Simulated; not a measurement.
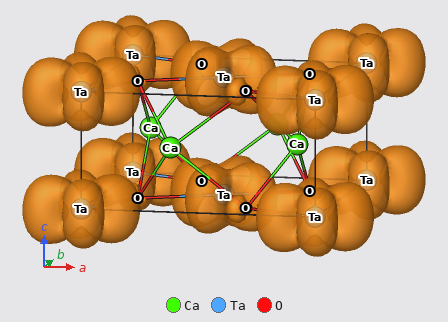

*Ca2TaO2. Isosurfaces of the spin density (up minus down) at +0.04 (orange) and −0.04 e/Å³ (purple), seen slightly off an axis. Sticks mark near contacts.*

Space group P4/mbm; a structure generated by program, which may or may not match a known phase; spin-polarised.

The calculation used DFT PBE, scalar-relativistic, plane waves, PAW.

Core electrons are frozen (PAW), and the valence fields are smoothed inside the atomic spheres.

```yaml
crystal:
  lattice:
    - [6.63062, 0.00000, 0.00000]
    - [0.00000, 6.63062, 0.00000]
    - [0.00000, 0.00000, 3.29028]
  atoms:
    - { symbol: Ca, position: [0.15249, 0.65249, 0.50000] }
    - { symbol: Ca, position: [0.34751, 0.15249, 0.50000] }
    - { symbol: Ca, position: [0.84751, 0.34751, 0.50000] }
    - { symbol: Ca, position: [0.65249, 0.84751, 0.50000] }
    - { symbol: Ta, position: [0.00000, 0.00000, 0.00000] }
    - { symbol: Ta, position: [0.50000, 0.50000, 0.00000] }
    - { symbol: O, position: [0.33152, 0.83152, 0.00000] }
    - { symbol: O, position: [0.16848, 0.33152, 0.00000] }
    - { symbol: O, position: [0.66848, 0.16848, 0.00000] }
    - { symbol: O, position: [0.83152, 0.66848, 0.00000] }
```

Which atoms carry the moments, and with what signs?

Answer. The largest spin moments sit on Ta: +0.6 μB (×2) in one cell of 10 atoms: parallel main moments (a ferromagnetic arrangement) in this solution. The cell of the calculation (10 atoms) carries 2.6 μB of net spin moment.

Time and hardware: the PBE cell relaxation behind this (10 atoms in its input) took 20 min of wall time on one thread of Intel Xeon at 2.5 GHz (Skylake/Cascade Lake), with a peak memory of 1 GiB. Launch command: `dft run input.yaml --threads 1 --pin off --max-ram 2560MiB --backend cpu --events-out ev --progress --plain --runs-dir out`. The host was shared, so the time is rough. The program was a development build.
